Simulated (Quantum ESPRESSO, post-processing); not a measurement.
# AlN/Al(1-x)Ga(x)N (10-10) interfaces, on the lattice of AlN: a series in the share x of Ga, part 8 of 9

Wanted: a table for AlN/Al(1-x)Ga(x)N (10-10) interfaces, on the lattice of AlN against the share x of Ga, and what can be fitted to it.

Quantum ESPRESSO 7.5; plane-wave DFT, LDA, GBRV ultrasoft pseudopotentials.

So far. Step 15 (Relaxing cell and ions, 0.75):  The last row is no step: it is a fresh SCF in the final cell with a new plane-wave basis, -9 meV from the row before.

## Step 17: Self-consistent run, 0.75

System of this step: AlN/Al(1-x)Ga(x)N (10-10) superlattice, x = 3/4. The cell holds 32 atoms: 10 Al, 16 N and 6 Ga. Its edges and angles: a = 3.092 Å, b = 4.952 Å, c = 21.733 Å, α = 90.0°, β = 90.0°, γ = 90.0°. The structure's axis is c.

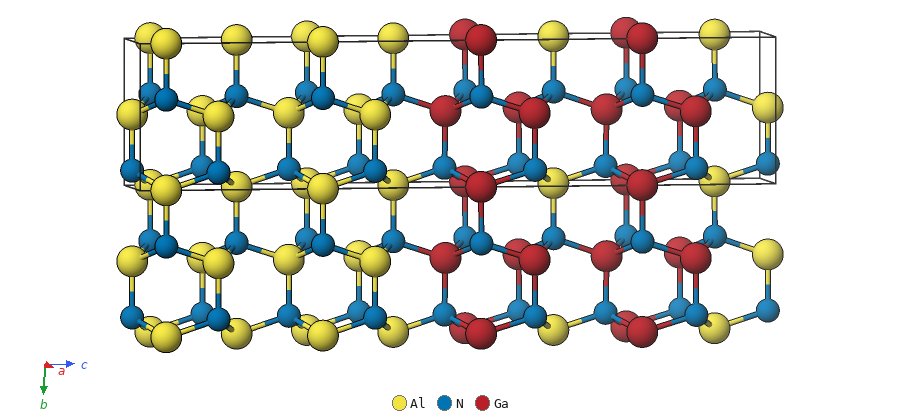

The cell of this step (aluminium yellow, nitrogen blue, gallium red). 1×2×1 cells are drawn. Some periodic images of atoms are drawn too.

m2.scf.in reads:

```
&control
  prefix = 'm2.scf'
  outdir = './out'
  pseudo_dir = './pseudo'
  calculation = 'scf'
  tprnfor = .true.
/
&system
  ibrav = 0
  nat = 32
  ntyp = 3
  ecutwfc = 40
  ecutrho = 200
  occupations = 'smearing'
  smearing = 'fd'
  degauss = 0.002
/
&electrons
  conv_thr = 1e-08
  mixing_beta = 0.4
  electron_maxstep = 160
  mixing_mode = 'TF'
  mixing_ndim = 12
/
ATOMIC_SPECIES
  Al  26.9815  al_lda_v1.uspp.F.UPF
  N   14.0070  n_lda_v1.2.uspp.F.UPF
  Ga  69.7230  ga_lda_v1.4.uspp.F.UPF
CELL_PARAMETERS angstrom
  3.09241662500000 0.00000000000000 0.00000000000000
  0.00000000000000 4.95246770000000 -0.00000107500000
  0.00000000000000 0.00000000000000 21.73265287600000
ATOMIC_POSITIONS crystal
  Al  0.500000000000 0.500114910800 0.000000000000
  N   0.500000000000 0.881885129000 -0.000000086236
  Al  0.000000000000 0.000115037000 0.041076294007
  N   0.000000000000 0.381884923800 0.041076448167
  Al  0.000000000000 0.500114911100 0.123229756113
  N   0.000000000000 0.881885128700 0.123229669951
  Al  0.500000000000 0.000115036100 0.164306050564
  N   0.500000000000 0.381884923300 0.164306204774
  Al  0.500000000000 0.500114910800 0.246459512769
  N   0.500000000000 0.881885129000 0.246459426533
  Al  0.000000000000 0.000115037000 0.287535806776
  N   0.000000000000 0.381884923800 0.287535960936
  Al  0.000000000000 0.500114911100 0.369689268883
  N   0.000000000000 0.881885128700 0.369689182720
  Al  0.500000000000 0.000115036100 0.410765563333
  N   0.500000000000 0.381884923300 0.410765717543
  Ga  0.500000000000 0.499906489400 0.492919025538
  N   0.500000000000 0.885248606700 0.491308864825
  Ga  0.000000000000 -0.000782854600 0.536316885878
  N   0.000000000000 0.384293929300 0.536722772024
  Ga  0.000000000000 0.500099675300 0.620508498122
  N   0.000000000000 0.886845238800 0.621396342169
  Al  0.500000000000 -0.001341684000 0.662678071607
  N   0.500000000000 0.373730599100 0.663174959215
  Ga  0.500000000000 0.499906489400 0.746459512769
  N   0.500000000000 0.885248606700 0.744849352056
  Ga  0.000000000000 -0.000782854600 0.789857373109
  N   0.000000000000 0.384293929300 0.790263259255
  Ga  0.000000000000 0.500099675300 0.874048985353
  N   0.000000000000 0.886845238800 0.874936829399
  Al  0.500000000000 -0.001341684000 0.916218558838
  N   0.500000000000 0.373730599100 0.916715446445
K_POINTS automatic
  6 5 1 0 0 0
```

Launch:

```sh
$ OMP_NUM_THREADS=1 mpirun -n 4 pw.x -nk 2 -in m2.scf.in > m2.scf.out
```

The log of the run:

```text
[banner, memory and clock lines left out]
Program PWSCF v.7.5 starts
[...]
Message from routine setup:
[...]
number of electrons       =       224.00
     number of Kohn-Sham states=          134
     kinetic-energy cutoff     =      40.0000  Ry
     charge density cutoff     =     200.0000  Ry
[...]
number of k points=    12  Fermi-Dirac smearing, width (Ry)=  0.0020
[...]
Dense  grid:   107217 G-vectors     FFT dimensions: (  27,  45, 192)
[...]
Starting wfcs are  176 randomized atomic wfcs
[...]
negative rho (up, down):  5.355E-02 0.000E+00
[...]
estimated scf accuracy    <    4036.69341332 Ry
[...]
negative rho (up, down):  3.450E-01 0.000E+00
[...]
estimated scf accuracy    <    2810.37679765 Ry
[...]
negative rho (up, down):  8.689E-02 0.000E+00
[...]
estimated scf accuracy    <     335.68108019 Ry
[...]
negative rho (up, down):  1.464E-02 0.000E+00
[...]
estimated scf accuracy    <      38.98191947 Ry
[...]
negative rho (up, down):  3.695E-04 0.000E+00
[...]
estimated scf accuracy    <       5.42892583 Ry
[...]
negative rho (up, down):  4.061E-04 0.000E+00
[...]
estimated scf accuracy    <      41.72383902 Ry
[...]
negative rho (up, down):  1.031E-03 0.000E+00
[...]
estimated scf accuracy    <      35.63962013 Ry
[...]
negative rho (up, down):  1.674E-02 0.000E+00
[...]
estimated scf accuracy    <       1.49834675 Ry
[...]
negative rho (up, down):  2.202E-02 0.000E+00
[...]
estimated scf accuracy    <       0.32289941 Ry
[...]
negative rho (up, down):  4.805E-04 0.000E+00
[...]
estimated scf accuracy    <       0.16880847 Ry
[...]
negative rho (up, down):  2.753E-05 0.000E+00
[...]
estimated scf accuracy    <       0.06072258 Ry
[...]
negative rho (up, down):  6.390E-06 0.000E+00
[...]
estimated scf accuracy    <       0.02192340 Ry
[...]
estimated scf accuracy    <       0.01370494 Ry
[...]
estimated scf accuracy    <       0.00628488 Ry
[...]
estimated scf accuracy    <       0.00207200 Ry
[...]
estimated scf accuracy    <       0.00086199 Ry
[...]
estimated scf accuracy    <       0.00042373 Ry
[...]
estimated scf accuracy    <       0.00028488 Ry
[...]
estimated scf accuracy    <       0.00026244 Ry
[...]
estimated scf accuracy    <       0.00022594 Ry
[...]
estimated scf accuracy    <       0.00014731 Ry
[...]
estimated scf accuracy    <       0.00008672 Ry
[...]
estimated scf accuracy    <       0.00004052 Ry
[...]
estimated scf accuracy    <       0.00002241 Ry
[...]
estimated scf accuracy    <       0.00000860 Ry
[...]
estimated scf accuracy    <       0.00000514 Ry
[...]
estimated scf accuracy    <       0.00000218 Ry
[...]
estimated scf accuracy    <       0.00000092 Ry
[...]
estimated scf accuracy    <       0.00000046 Ry
[...]
estimated scf accuracy    <       0.00000018 Ry
[...]
estimated scf accuracy    <       0.00000009 Ry
[...]
estimated scf accuracy    <       0.00000002 Ry
[...]
the Fermi energy is    11.6254 ev
!    total energy              =   -2881.48905565 Ry
     estimated scf accuracy    <          7.1E-09 Ry
     smearing contrib. (-TS)   =      -0.00000000 Ry
     internal energy E=F+TS    =   -2881.48905565 Ry
[...]
one-electron contribution =   -6001.09247223 Ry
     hartree contribution      =    3123.73650180 Ry
     xc contribution           =    -417.97545856 Ry
     ewald contribution        =     413.84237334 Ry
     convergence has been achieved in  33 iterations
[...]
Total force =     0.061091     Total SCF correction =     0.000367
[...]
```

The job ended after 6.1 min (4 MPI ranks of Arm Neoverse V2, shared host; peak memory 1 GiB; 24 min of CPU time).

This step gave:

- free energy: -39204.6558 eV
- Fermi energy: 11.63 eV

## Step 18: The line-up

This step gave:

* mean potential in the stack, first crystal: 2.889 eV
* slope of the running mean in the stack, first crystal: -0.002016 eV/Å
* mean potential in the stack, second crystal: 2.791 eV
* valence top over the bulk's mean potential, second crystal: 6.375 eV
* conduction bottom over the bulk's mean potential, second crystal: 9.171 eV
* slope of the running mean in the stack, second crystal: 0.002649 eV/Å
* period along the stack, second crystal: 5.510 Å

## Step 19: Variable-cell relaxation, 1

System of this step: Al(1-x)Ga(x)N, x = 4/4, ordered (10-10) cell. The structure is hexagonal, space group P6_3mc (No. 186). The conventional cell has a = 3.092 Å, b = 3.092 Å, c = 4.952 Å, α = 90.00°, β = 90.00°, γ = 120.00°. Nearest to Ga lie 4 N at 1.88 to 1.89 Å. N has 4 Ga at 1.88 to 1.89 Å nearest. Farther neighbours and most contacts between anions are not listed.

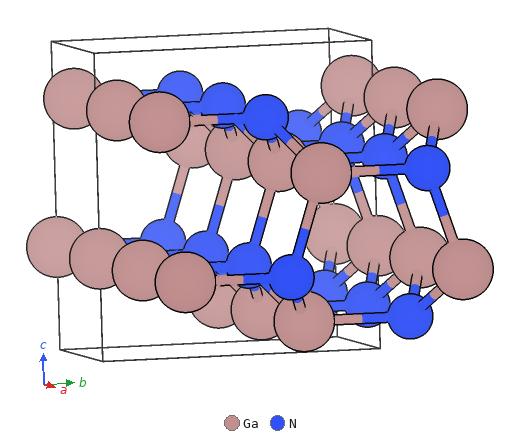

The cell of this step (gallium pink, nitrogen blue). 3×1×1 cells are drawn. Some periodic images of atoms are drawn too.

m3.relax.in reads:

```
&control
  prefix = 'm3.relax'
  outdir = './out'
  pseudo_dir = './pseudo'
  nstep = 70
  forc_conv_thr = 0.0004
  calculation = 'vc-relax'
/
&system
  ibrav = 0
  nat = 8
  ntyp = 2
  ecutwfc = 48
  ecutrho = 240
  occupations = 'smearing'
  smearing = 'fd'
  degauss = 0.002
/
&electrons
  conv_thr = 1e-09
  mixing_beta = 0.4
  electron_maxstep = 120
/
&ions
/
&cell
  cell_dofree = 'z'
  press_conv_thr = 0.4
/
ATOMIC_SPECIES
  Ga  69.7230  ga_lda_v1.4.uspp.F.UPF
  N   14.0070  n_lda_v1.2.uspp.F.UPF
CELL_PARAMETERS angstrom
  3.09241662500000 0.00000000000000 0.00000000000000
  0.00000000000000 4.95246770000012 0.00000000000000
  0.00000000000000 0.00000000000000 5.35621903900013
ATOMIC_POSITIONS crystal
  Ga  0.500000000000 0.500000000000 0.166666666700
  N   0.500000000000 0.882000000000 0.166666666700
  Ga  0.000000000000 0.000000000000 0.333333333300
  N   0.000000000000 0.382000000000 0.333333333300
  Ga  0.000000000000 0.500000000000 0.666666666700
  N   0.000000000000 0.882000000000 0.666666666700
  Ga  0.500000000000 0.000000000000 0.833333333300
  N   0.500000000000 0.382000000000 0.833333333300
K_POINTS automatic
  5 3 3 0 0 0
```

Launch:

```sh
$ OMP_NUM_THREADS=1 mpirun -n 4 pw.x -nk 2 -in m3.relax.in > m3.relax.out
```

The log of the run:

```text
[banner, memory and clock lines left out]
Program PWSCF v.7.5 starts
[...]
Message from routine setup:
[...]
number of electrons       =        96.00
     number of Kohn-Sham states=           58
     kinetic-energy cutoff     =      48.0000  Ry
     charge density cutoff     =     240.0000  Ry
[...]
number of k points=    15  Fermi-Dirac smearing, width (Ry)=  0.0020
[...]
Dense  grid:    34659 G-vectors     FFT dimensions: (  30,  48,  50)
[...]
Starting wfcs are   64 randomized atomic wfcs
[...]
estimated scf accuracy    <      20.71311199 Ry
[...]
estimated scf accuracy    <       1.57510344 Ry
[...]
estimated scf accuracy    <       0.13508139 Ry
[...]
estimated scf accuracy    <       0.01113603 Ry
[...]
estimated scf accuracy    <       0.00609727 Ry
[...]
estimated scf accuracy    <       0.00011358 Ry
[...]
estimated scf accuracy    <       0.00000439 Ry
[...]
estimated scf accuracy    <       0.00000068 Ry
[...]
estimated scf accuracy    <       0.00000006 Ry
[...]
estimated scf accuracy    <       0.00000004 Ry
[...]
estimated scf accuracy    <          2.7E-09 Ry
[...]
the Fermi energy is    13.9447 ev
!    total energy              =   -1740.83627256 Ry
     estimated scf accuracy    <          3.5E-10 Ry
     smearing contrib. (-TS)   =       0.00000000 Ry
     internal energy E=F+TS    =   -1740.83627256 Ry
[...]
one-electron contribution =   -1295.41577223 Ry
     hartree contribution      =     703.58614008 Ry
     xc contribution           =    -213.51444201 Ry
     ewald contribution        =    -935.49219840 Ry
     convergence has been achieved in  12 iterations
[...]
Total force =     0.016544     Total SCF correction =     0.000012
[...]
estimated scf accuracy    <       0.00096223 Ry
[...]
estimated scf accuracy    <       0.00013071 Ry
[...]
estimated scf accuracy    <       0.00002528 Ry
[...]
estimated scf accuracy    <       0.00000093 Ry
[...]
estimated scf accuracy    <       0.00000018 Ry
[...]
estimated scf accuracy    <       0.00000001 Ry
[...]
estimated scf accuracy    <          2.6E-09 Ry
[...]
the Fermi energy is    13.3882 ev
!    total energy              =   -1740.84633799 Ry
     estimated scf accuracy    <          6.0E-11 Ry
     smearing contrib. (-TS)   =      -0.00000000 Ry
     internal energy E=F+TS    =   -1740.84633799 Ry
[...]
one-electron contribution =   -1310.50909228 Ry
     hartree contribution      =     709.35534172 Ry
     xc contribution           =    -213.32858137 Ry
     ewald contribution        =    -926.36400606 Ry
     convergence has been achieved in   8 iterations
[...]
Total force =     0.038945     Total SCF correction =     0.000060
[...]
estimated scf accuracy    <       0.00017875 Ry
[...]
estimated scf accuracy    <       0.00003034 Ry
[...]
estimated scf accuracy    <       0.00000229 Ry
[...]
estimated scf accuracy    <       0.00000028 Ry
[...]
estimated scf accuracy    <       0.00000002 Ry
[...]
estimated scf accuracy    <          1.7E-09 Ry
[...]
the Fermi energy is    13.1838 ev
!    total energy              =   -1740.84788793 Ry
     estimated scf accuracy    <          1.5E-10 Ry
     smearing contrib. (-TS)   =       0.00000000 Ry
     internal energy E=F+TS    =   -1740.84788793 Ry
[...]
one-electron contribution =   -1313.47621058 Ry
     hartree contribution      =     710.46983787 Ry
     xc contribution           =    -213.28674254 Ry
     ewald contribution        =    -924.55477268 Ry
     convergence has been achieved in   7 iterations
[...]
Total force =     0.021260     Total SCF correction =     0.000108
[...]
estimated scf accuracy    <       0.00015866 Ry
[...]
estimated scf accuracy    <       0.00002759 Ry
[...]
estimated scf accuracy    <       0.00000129 Ry
[...]
estimated scf accuracy    <       0.00000026 Ry
[...]
estimated scf accuracy    <       0.00000001 Ry
[...]
estimated scf accuracy    <          1.5E-09 Ry
[...]
estimated scf accuracy    <          3.4E-10 Ry
[...]
the Fermi energy is    13.0783 ev
!    total energy              =   -1740.84836933 Ry
     estimated scf accuracy    <          1.2E-11 Ry
     smearing contrib. (-TS)   =       0.00000000 Ry
     internal energy E=F+TS    =   -1740.84836933 Ry
[...]
one-electron contribution =   -1315.19039936 Ry
     hartree contribution      =     711.10167327 Ry
     xc contribution           =    -213.25998799 Ry
     ewald contribution        =    -923.49965525 Ry
     convergence has been achieved in   8 iterations
[...]
Total force =     0.003197     Total SCF correction =     0.000053
[...]
estimated scf accuracy    <       0.00000061 Ry
[...]
estimated scf accuracy    <       0.00000011 Ry
[...]
estimated scf accuracy    <          6.1E-09 Ry
[...]
estimated scf accuracy    <          1.0E-09 Ry
[...]
estimated scf accuracy    <          7.6E-11 Ry
[...]
the Fermi energy is    13.0829 ev
!    total energy              =   -1740.84837734 Ry
     estimated scf accuracy    <          9.7E-12 Ry
     smearing contrib. (-TS)   =       0.00000000 Ry
     internal energy E=F+TS    =   -1740.84837734 Ry
[...]
one-electron contribution =   -1315.04560159 Ry
     hartree contribution      =     711.04625968 Ry
     xc contribution           =    -213.26174356 Ry
     ewald contribution        =    -923.58729187 Ry
     convergence has been achieved in   6 iterations
[...]
Total force =     0.002089     Total SCF correction =     0.000026
[...]
estimated scf accuracy    <       0.00000131 Ry
[...]
estimated scf accuracy    <       0.00000023 Ry
[...]
estimated scf accuracy    <          9.1E-09 Ry
[...]
estimated scf accuracy    <          1.9E-09 Ry
[...]
estimated scf accuracy    <          1.6E-10 Ry
[...]
estimated scf accuracy    <          2.0E-11 Ry
[...]
the Fermi energy is    13.0839 ev
!    total energy              =   -1740.84838390 Ry
     estimated scf accuracy    <          1.5E-12 Ry
     smearing contrib. (-TS)   =       0.00000000 Ry
     internal energy E=F+TS    =   -1740.84838390 Ry
[...]
one-electron contribution =   -1314.96966229 Ry
     hartree contribution      =     711.01730000 Ry
     xc contribution           =    -213.26265342 Ry
     ewald contribution        =    -923.63336819 Ry
     convergence has been achieved in   7 iterations
[...]
Total force =     0.001665     Total SCF correction =     0.000006
[...]
estimated scf accuracy    <       0.00000263 Ry
[...]
estimated scf accuracy    <       0.00000044 Ry
[...]
estimated scf accuracy    <       0.00000002 Ry
[...]
estimated scf accuracy    <          2.6E-10 Ry
[...]
estimated scf accuracy    <          7.6E-11 Ry
[...]
estimated scf accuracy    <          2.5E-11 Ry
[...]
the Fermi energy is    13.0820 ev
!    total energy              =   -1740.84838926 Ry
     estimated scf accuracy    <          1.4E-12 Ry
     smearing contrib. (-TS)   =       0.00000000 Ry
     internal energy E=F+TS    =   -1740.84838926 Ry
[...]
one-electron contribution =   -1314.96166237 Ry
     hartree contribution      =     711.01444078 Ry
     xc contribution           =    -213.26274467 Ry
     ewald contribution        =    -923.63842301 Ry
     convergence has been achieved in   7 iterations
[...]
Total force =     0.001964     Total SCF correction =     0.000007
[...]
estimated scf accuracy    <       0.00000627 Ry
[...]
estimated scf accuracy    <       0.00000101 Ry
[...]
estimated scf accuracy    <       0.00000003 Ry
[...]
estimated scf accuracy    <          5.7E-10 Ry
[...]
estimated scf accuracy    <          1.6E-10 Ry
[...]
estimated scf accuracy    <          4.9E-11 Ry
[...]
```

It took 2.1 min on 4 MPI ranks; peak memory 0.39 GiB.

The steps of the relaxation:

| step | energy less that of the first step (eV) | largest force (eV/Å) | volume (Å³) |
| --- | --- | --- | --- |
| 1 | 0.0000 | 0.1504 | 82.03 |
| 2 | -0.1369 | 0.3703 | 84.42 |
| 3 | -0.1580 | 0.2087 | 84.94 |
| 4 | -0.1646 | 0.0345 | 85.25 |
| 5 | -0.1647 | 0.0233 | 85.22 |
| 6 | -0.1648 | 0.0155 | 85.21 |
| 7 | -0.1649 | 0.0202 | 85.21 |
| 8 | -0.1649 | 0.0189 | 85.22 |
| 9 | -0.1649 | 0.0094 | 85.22 |
| 10 | -0.1805 | 0.0095 | 85.22 |

| cell as run | before | after | change |
| --- | --- | --- | --- |
| a (Å) | 3.092 | 3.092 | -0.0 % |
| b (Å) | 4.952 | 4.952 | -0.0 % |
| c (Å) | 5.356 | 5.565 | +3.9 % |
| volume (Å³/atom) | 10.25 | 10.65 | +3.9 % |

The atoms that moved most (Å, as changes of fractional coordinates times the final cell):

| atom | dx | dy | dz | length |
| --- | --- | --- | --- | --- |
| N8 | 0.000 | 0.005 | 0.021 | 0.021 |
| N2 | 0.000 | 0.005 | -0.021 | 0.021 |
| N6 | 0.000 | 0.005 | -0.021 | 0.021 |
| N4 | 0.000 | 0.005 | 0.021 | 0.021 |
| Ga1 | 0.000 | -0.005 | -0.008 | 0.009 |
| Ga7 | 0.000 | -0.005 | 0.008 | 0.009 |
| Ga5 | 0.000 | -0.005 | -0.008 | 0.009 |
| Ga3 | 0.000 | -0.005 | 0.008 | 0.009 |

 The last row is no step: it is a fresh SCF in the final cell with a new plane-wave basis, -16 meV from the row before.

This step gave:

* free energy: -23685.4646 eV
* Fermi energy: 13.07 eV

## Step 20: Self-consistent run, 1

m3.bulk.in reads:

```
&control
  prefix = 'm3.bulk'
  outdir = './out'
  pseudo_dir = './pseudo'
  calculation = 'scf'
  tprnfor = .true.
/
&system
  ibrav = 0
  nat = 8
  ntyp = 2
  ecutwfc = 40
  ecutrho = 200
  occupations = 'smearing'
  smearing = 'fd'
  degauss = 0.002
  nbnd = 52
/
&electrons
  conv_thr = 1e-09
  mixing_beta = 0.4
  electron_maxstep = 120
/
ATOMIC_SPECIES
  Ga  69.7230  ga_lda_v1.4.uspp.F.UPF
  N   14.0070  n_lda_v1.2.uspp.F.UPF
CELL_PARAMETERS angstrom
  3.09241662500000 0.00000000000000 0.00000000000000
  0.00000000000000 4.95246770000000 0.00000000000000
  0.00000000000000 0.00000000000000 5.56473180700000
ATOMIC_POSITIONS crystal
  Ga  0.500000000000 0.499022192700 0.165306714800
  N   0.500000000000 0.882977687700 0.162912239300
  Ga  0.000000000000 -0.000977811700 0.334692310900
  N   0.000000000000 0.382977993500 0.337087614000
  Ga  0.000000000000 0.499022142300 0.665307713600
  N   0.000000000000 0.882977967800 0.662912367700
  Ga  0.500000000000 -0.000977836300 0.834693261200
  N   0.500000000000 0.382977664000 0.837087778500
K_POINTS automatic
  10 6 6 0 0 0
```

Launch:

```sh
$ OMP_NUM_THREADS=1 mpirun -n 4 pw.x -nk 4 -in m3.bulk.in > m3.bulk.out
```

The log of the run:

```text
[banner, memory and clock lines left out]
Program PWSCF v.7.5 starts
[...]
Message from routine setup:
[...]
number of electrons       =        96.00
     number of Kohn-Sham states=           52
     kinetic-energy cutoff     =      40.0000  Ry
     charge density cutoff     =     200.0000  Ry
[...]
number of k points=   120  Fermi-Dirac smearing, width (Ry)=  0.0020
[...]
Dense  grid:    27451 G-vectors     FFT dimensions: (  27,  45,  48)
[...]
Starting wfcs are   64 randomized atomic wfcs
[...]
estimated scf accuracy    <      20.27454233 Ry
[...]
estimated scf accuracy    <       1.45771042 Ry
[...]
estimated scf accuracy    <       0.13600390 Ry
[...]
estimated scf accuracy    <       0.00975718 Ry
[...]
estimated scf accuracy    <       0.00309282 Ry
[...]
estimated scf accuracy    <       0.00009214 Ry
[...]
estimated scf accuracy    <       0.00003373 Ry
[...]
estimated scf accuracy    <       0.00000647 Ry
[...]
estimated scf accuracy    <       0.00000002 Ry
[...]
estimated scf accuracy    <       0.00000003 Ry
[...]
estimated scf accuracy    <          5.8E-09 Ry
[...]
the Fermi energy is    13.3019 ev
!    total energy              =   -1740.84087962 Ry
     estimated scf accuracy    <          1.6E-10 Ry
     smearing contrib. (-TS)   =      -0.00000000 Ry
     internal energy E=F+TS    =   -1740.84087962 Ry
[...]
one-electron contribution =   -1315.06113381 Ry
     hartree contribution      =     711.06603682 Ry
     xc contribution           =    -213.26358208 Ry
     ewald contribution        =    -923.58220055 Ry
     convergence has been achieved in  12 iterations
[...]
Total force =     0.000908     Total SCF correction =     0.000024
[...]
```

Wall time 81 s (4 MPI ranks); peak memory 0.55 GiB.

Read from the output:

| Quantity | Value |
| --- | --- |
| free energy | -23685.3468 eV |
| Fermi energy | 13.30 eV |
| valence top, on the run's zero | 11.80 eV |
| conduction bottom, on the run's zero | 14.12 eV |
| gap by band count | 2.322 eV |

(Continued in part 9 of 9.)

[Logs are printed without paths, hosts, clocks, repeated set-up lines and the standing remarks that a program may print on its own settings, such as how far it seeks lower states.]

[Hosts, paths, dates, database ids (printed as entryN), source tags and the programs' standing remarks are cut or masked in the printed files.]

[Maps of the electrostatic potential energy from the unnamed code leave out the sawtooth potential of an applied field or a dipole correction, so their vacuum need not be flat; planar profiles and work functions include it.]
